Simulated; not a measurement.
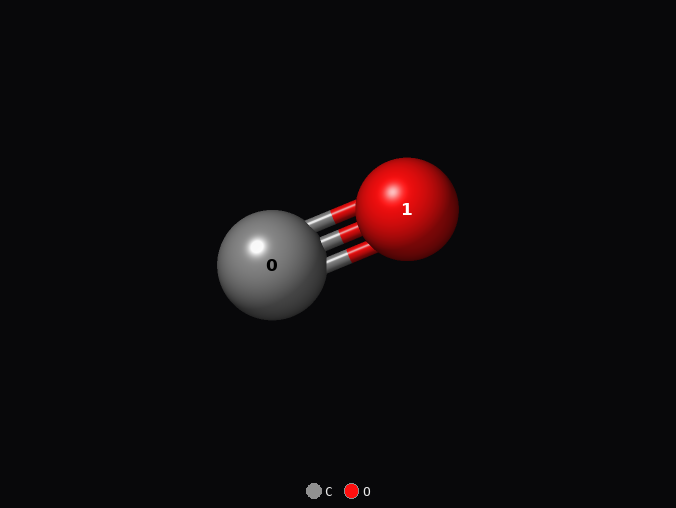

The picture shows the input geometry. Atoms are numbered from 0, in the order of the input.

Input file:

```yaml
crystal:
  periodic: [false, false, false]
  atoms:
    - {symbol: C, position_ang: [0.472555, -0.152757, 0.243430]}
    - {symbol: O, position_ang: [-0.472555, 0.152757, -0.243430]}
basis:
  gaussian: {orbitals: "6-31G*"}
total_charge: 1
magnetization: {spin_polarized: false, initial_magnetization: 1}
hamiltonian: {xc: {name: r2SCAN}}
md: {timestep: 0.5 fs, n_steps: 30, ensemble: nvt_nose_hoover, temperature: 500, initial_velocities: maxwell_boltzmann, seed: 315}
```

It was started with:

```sh
dft run in.yaml --threads 2 --pin off --events-out ev --progress --plain --max-ram 20480MiB --backend cpu
```

Result (its end):

```
mean field -3067.72911839 eV, -112.7369657194 hartree, gradient 6.9e-6 eV, S^2 0.750000; 1 other end points of the search recorded, 0 dependent functions left out
the calculation of the forces begins
reference -3067.72912132 eV, -112.7369658269 hartree; 7, 6 occupied and 23, 24 virtual orbitals, 294 factors
md step    30: t =    15.00 fs  T =   656.3 K  F+E_penalty+E_count = -3067.72911839 eV  E_kin = 0.028276 eV  conserved = -3067.70081078 eV  (56 SCF iters)
Total energy: -3067.72912132 eV, -112.7369658269 hartree
Atom 0 at     0.474168    -0.153278     0.244261 Å, force     1.564090    -0.505604     0.805719 eV/Å
Atom 1 at    -0.473766     0.153148    -0.244054 Å, force    -1.564090     0.505604    -0.805719 eV/Å
Dipole moment:     0.483716    -0.156365     0.249179 e Å
```

The calculation finished and met its thresholds.

Run time: the run behind this (2 atoms in its input) took 9.5 s of wall time on 2 threads of AMD EPYC 7R13. The host was shared, so the time is rough. The program was a development build.
